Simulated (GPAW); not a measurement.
# The band structure of GeSe with and without spin–orbit coupling

A single layer of GeSe with a hexagonal cell, 1.4 Å from its lowest to its highest nuclei, with a = 3.545 Å in the plane. Bands by LDA in GPAW; spin–orbit coupling was added to the finished states, not iterated to self-consistency. Each panel has its zero at its own valence-band top.

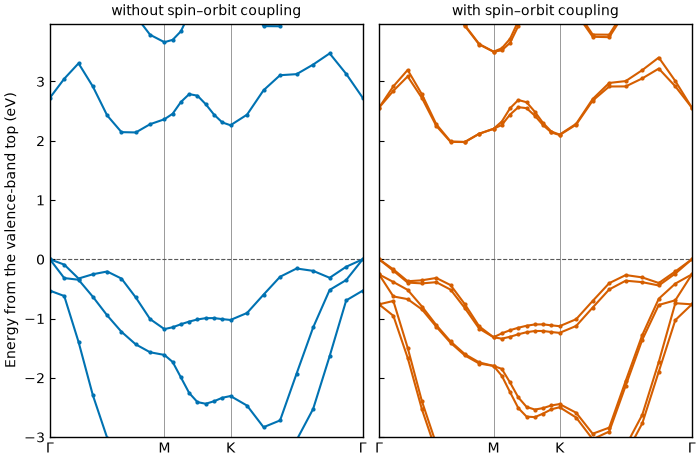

With spin–orbit coupling the gap on this path goes from 2.14 to 1.98 eV. The valence-band top, at Γ, is twofold degenerate without the coupling and splits by 0.26 eV with it.

Unless a measurement is named, the values are calculated.

Measured cost of this study's runs, whether or not they are used above (GPAW, LDA, GeSe, 2 atoms, cutoff 450 eV), all on 4 MPI ranks of Arm Neoverse V1, shared host:

| run | k-mesh | wall time |
| --- | --- | --- |
| SCF | 12×12×1 | 6 s |
| bands | – | 6.3 s |

Each time is that of one step. Some steps read the files of earlier runs, which need not all be listed here.
